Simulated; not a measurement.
# Foreign atoms in BN: formation energies and levels

Foreign atoms in BN (P6₃mc): Cl on an N site (Cl_N); Si on an N site (Si_N); Se on an N site (Se_N). All were run with r²SCAN. Each line is the lowest formation energy of one defect, its slope the charge, its dots the transition levels. Chemical potentials are those of the pure elements.

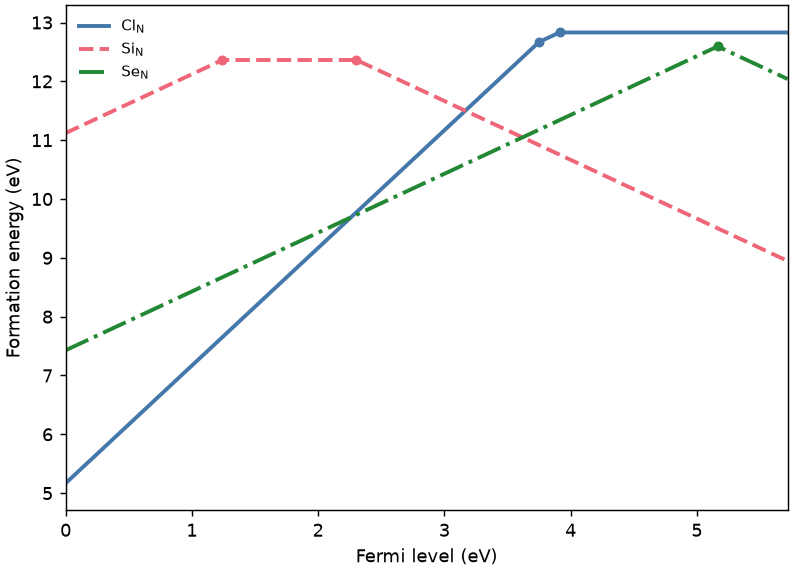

Cl_N is a donor with its level in the gap, 1.81 eV below the conduction edge. Si_N and Se_N can act either way, depending on the Fermi level.

```
defect  charge states  transition levels above the valence edge (eV)
  Cl_N       +2 to −1                 +2/+1 at 3.75 and +1/0 at 3.91
  Si_N       +1 to −1                  +1/0 at 1.24 and 0/−1 at 2.30
  Se_N       +1 to −1                                  +1/−1 at 5.17
```

Charged states carry finite-size corrections of up to 1.55 eV. The gap is 5.72 eV in r²SCAN, as a rule still less than the measured one. Compounds of the foreign elements can set lower chemical potentials, which raises each defect's energy by an amount of its own and leaves its levels alone; so compare slopes and levels rather than heights.

Unless a measurement is named, the values are calculated.

Wall times in the study that this comes from, which may hold more runs than are used here, on shared hosts:

| run | level | formula | atoms | charge | k-mesh | cutoff | hardware | runs | wall time |
| --- | --- | --- | --- | --- | --- | --- | --- | --- | --- |
| relaxation of atoms | r2SCAN, spin-polarised | B64N63Cl; B64SeN63 | 128 | -1 to +1 | 1×1×1 | 500 eV | 4 threads of Arm Neoverse V2 | 3 | 14 to 19 min each |
| relaxation of atoms | r2SCAN | B64N63Cl; BN; B64SeN63 | 16 to 128 | -1 to +2 | 1×1×1 to 2×2×2 | 500 eV | 4 threads of Arm Neoverse V2 | 6 | 3.5 s to 9.7 min each |
| SCF and bands | r2SCAN | BN | 4 | 0 | 12×12×7 | 500 eV | 4 threads of Arm Neoverse V2 | 4 | 4.2 to 4.3 s each |
| SCF and fields at the nuclei, from a saved state | r2SCAN, spin-polarised | B64N63Cl; B64SeN63 | 128 | -1 to +1 | 2×2×2 | 500 eV | 4 threads of Arm Neoverse V2 | 3 | 6.8 to 7.3 min each |
| SCF, from a saved state | r2SCAN | B64N63Cl; B64SeN63 | 128 | -1 to +2 | 2×2×2 | 500 eV | 4 threads of Arm Neoverse V2 | 7 | 2.1 to 3.2 min each |
| SCF | r2SCAN | BN | 16 | 0 | 4×4×4 | 500 eV | 4 threads of Arm Neoverse V2 | 2 | 4.7 to 4.8 s each |
| place-levels (post-processing) | r2SCAN | B64N63Cl; B64SeN63 | 128 | 0 | – | – | 4 threads of Arm Neoverse V2 | 2 | 0.39 to 0.55 s each |
| relaxation of atoms | r2SCAN | SiB64N63; BN | 16 to 128 | -1 to +1 | 1×1×1 to 2×2×2 | 500 eV | 4 threads of Arm Neoverse V1 | 3 | 4.7 s to 7.6 min each |
| relaxation of atoms | r2SCAN, spin-polarised | SiB64N63 | 128 | 0 to +1 | 1×1×1 | 500 eV | 4 threads of Arm Neoverse V1 | 2 | 12 to 14 min each |
| SCF and bands | r2SCAN | BN | 4 | 0 | 12×12×7 | 500 eV | 4 threads of Arm Neoverse V1 | 2 | 5.5 to 5.7 s each |
| SCF, from a saved state | r2SCAN | SiB64N63 | 128 | -1 to +1 | 2×2×2 | 500 eV | 4 threads of Arm Neoverse V1 | 2 | 3.9 to 4.3 min each |
| SCF, from a saved state | r2SCAN, spin-polarised | SiB64N63 | 128 | 0 | 2×2×2 | 500 eV | 4 threads of Arm Neoverse V1 | 3 | 9 to 10 min each |
| SCF and fields at the nuclei, from a saved state | r2SCAN, spin-polarised | SiB64N63 | 128 | 0 to +1 | 2×2×2 | 500 eV | 4 threads of Arm Neoverse V1 | 2 | 8.1 to 9.1 min each |
| SCF | r2SCAN | BN | 16 | 0 | 4×4×4 | 500 eV | 4 threads of Arm Neoverse V1 | 1 | 5.9 s |
| place-levels (post-processing) | r2SCAN | SiB64N63 | 128 | 0 | – | – | 4 threads of Arm Neoverse V1 | 1 | 0.8 s |
| SCF, from a saved state | r2SCAN, spin-polarised | B64SeN63 | 128 | 0 | 2×2×2 | 500 eV | 4 threads of Arm Neoverse V2 | 2 | 6.6 to 7.2 min each |

Each time is that of one step. Some steps read the files of earlier runs, which need not all be listed here.
